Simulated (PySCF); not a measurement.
## NMR shielding calculation, with input and output: C₄H₉NOSe

- system: C₄H₉NOSe, SMILES CC[Se]CC(N)=O
- method: GIAO BHandHLYP/6-31G NMR shielding, non-relativistic, gas phase (PySCF 2.14.0)

The geometry comes from this level: GFN2-xTB. Figures and captions count atoms from 1; the log counts them from 0 in places.

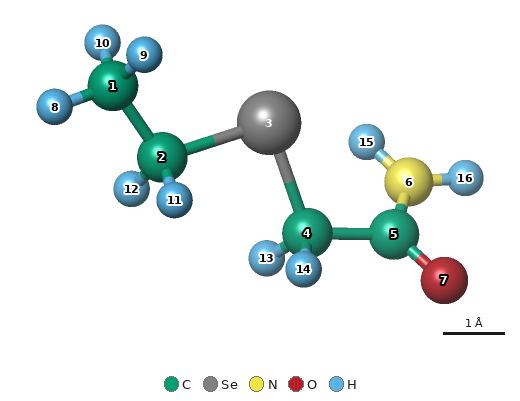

The input geometry (ball-and-stick view, seen at a tilt; atoms are numbered from 1 in the order of the input).

### Input
```
{"job": {"kind": "nmr", "xc": "BHandHLYP", "basis": "6-31G", "pop": false}, "charge": 0, "multiplicity": 1}
C     -2.711765     1.290024     0.147520
C     -1.631115     0.418086    -0.459066
Se    -0.092051     0.212796     0.764508
C      0.924037    -0.996159    -0.420306
C      2.214473    -1.483057     0.210384
N      2.988388    -0.504419     0.727437
O      2.534840    -2.647849     0.210625
H     -3.541213     1.386862    -0.550899
H     -3.084432     0.851074     1.071071
H     -2.326896     2.283720     0.370254
H     -2.002172    -0.589153    -0.658635
H     -1.243975     0.851264    -1.383820
H      1.145351    -0.443048    -1.337131
H      0.291304    -1.853841    -0.653304
H      2.682042     0.453287     0.760071
H      3.845586    -0.757780     1.189880
```

The first line tells a small driver script what to run in PySCF; the rest is the geometry in Å.

Hardware: 1 CPU thread, shared host.

Command:
```bash
OMP_NUM_THREADS=1 python <driver script> task.json out
```

### Output
```
coarse grid: 60600 points
cycle   1  E = -2688.5785489591  dE =  2.325e-01  |g| = 8.209e-01  |ddm| = 3.817e+00
cycle   2  E = -2688.3774380247  dE =  2.011e-01  |g| = 1.346e+00  |ddm| = 2.883e+00
cycle   3  E = -2688.7313810623  dE = -3.539e-01  |g| = 1.035e-01  |ddm| = 1.925e+00
cycle   4  E = -2688.7334585557  dE = -2.077e-03  |g| = 4.966e-02  |ddm| = 1.435e-01
cycle   5  E = -2688.7339612823  dE = -5.027e-04  |g| = 8.935e-03  |ddm| = 5.710e-02
cycle   6  E = -2688.7339842875  dE = -2.301e-05  |g| = 3.345e-03  |ddm| = 1.694e-02
cycle   7  E = -2688.7339877849  dE = -3.497e-06  |g| = 8.669e-04  |ddm| = 9.094e-03
final grid: 128456 points
cycle   8  E = -2688.7339932342  dE = -1.530e-07  |g| = 7.788e-04  |ddm| = 3.068e-03
cycle   9  E = -2688.7339931475  dE =  8.668e-08  |g| = 1.112e-03  |ddm| = 1.828e-03
cycle  10  E = -2688.7339933958  dE = -2.483e-07  |g| = 9.458e-05  |ddm| = 1.224e-03
cycle  11  E = -2688.7339933987  dE = -2.941e-09  |g| = 6.056e-05  |ddm| = 1.644e-04
cycle  12  E = -2688.7339933997  dE = -1.024e-09  |g| = 1.361e-05  |ddm| = 1.561e-04
cycle  13  E = -2688.7339933998  dE = -4.275e-11  |g| = 3.369e-06  |ddm| = 3.992e-05
```

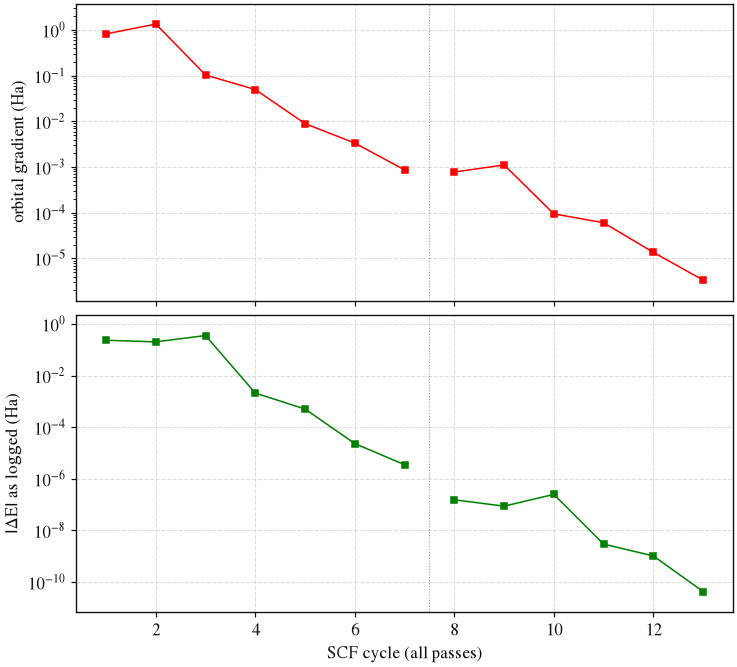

Convergence of the self-consistent field: orbital gradient and size of the energy change against the SCF cycle. The dotted line marks the change from a coarse to the final integration grid. The first 7 cycles use a coarse grid, the final grid takes over at cycle 8, and the field converges after 13 cycles in all.

```
converged SCF energy = -2688.7339933998

GIAO shielding tensors (ppm)
atom      isotropic    diamagn.    paramagn.     s11        s22        s33       span
  0 C      187.949     244.388     -56.439    177.400    182.066    204.382     26.982
  1 C      173.201     251.797     -78.596    143.815    183.085    192.705     48.890
  2 Se    1856.900    2991.634   -1134.734   1562.551   1640.922   2367.227    804.676
  3 C      166.660     255.486     -88.826    134.681    167.590    197.708     63.026
  4 C       37.608     244.923    -207.315    -58.798     49.895    121.726    180.524
  5 N      171.677     327.464    -155.786     78.467    186.694    249.871    171.403
  6 O     -101.289     386.065    -487.354   -426.368   -211.053    333.554    759.922
  7 H       31.670      29.177       2.493     26.291     28.818     39.900     13.608
  8 H       31.782      29.124       2.658     26.665     30.343     38.339     11.674
  9 H       31.876      29.098       2.778     26.654     30.535     38.440     11.786
 10 H       30.744      32.932      -2.189     24.043     30.699     37.489     13.446
 11 H       30.688      32.821      -2.133     24.264     30.490     37.309     13.045
 12 H       29.873      32.638      -2.764     25.097     29.003     35.519     10.422
 13 H       30.594      33.707      -3.114     24.523     30.129     37.129     12.606
 14 H       28.309      31.146      -2.837     21.406     30.770     32.750     11.343
 15 H       29.107      30.266      -1.159     23.846     24.826     38.648     14.802
```

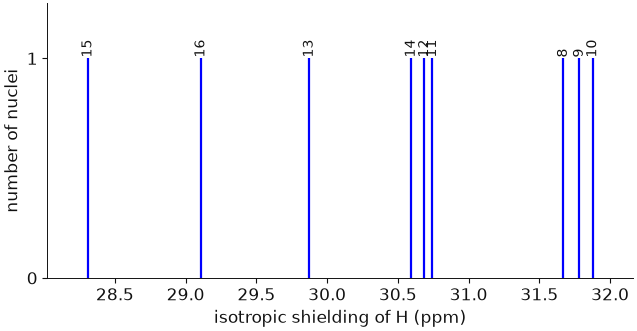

Isotropic shieldings of the hydrogen nuclei in this fixed geometry, labelled by atom number; shielding grows to the right, so chemical shift grows to the left. The least shielded is H15 (28.3 ppm), the most shielded H10 (31.9 ppm).

### Summary

| quantity | value |
| --- | --- |
| outcome | converged |
| total energy | −2688.733993 hartree |
| HOMO | −7.39 eV |
| LUMO | 1.07 eV |
| dipole moment | 3.99 D |
| isotropic shielding, C | 37.6 to 187.9 ppm |
| isotropic shielding, Se | 1856.9 ppm |
| isotropic shielding, N | 171.7 ppm |
| isotropic shielding, O | −101.3 ppm |
| isotropic shielding, H | 28.3 to 31.9 ppm |
| wall time | 11 s |
| peak memory | 0.61 GiB |

### Notes

Settings chosen away from the usual ones: BHandHLYP/6-31G. Spin–orbit coupling is left out, which matters for the heavy atoms.

Hardware: one thread of Arm Neoverse V1. The machine was shared with other jobs.
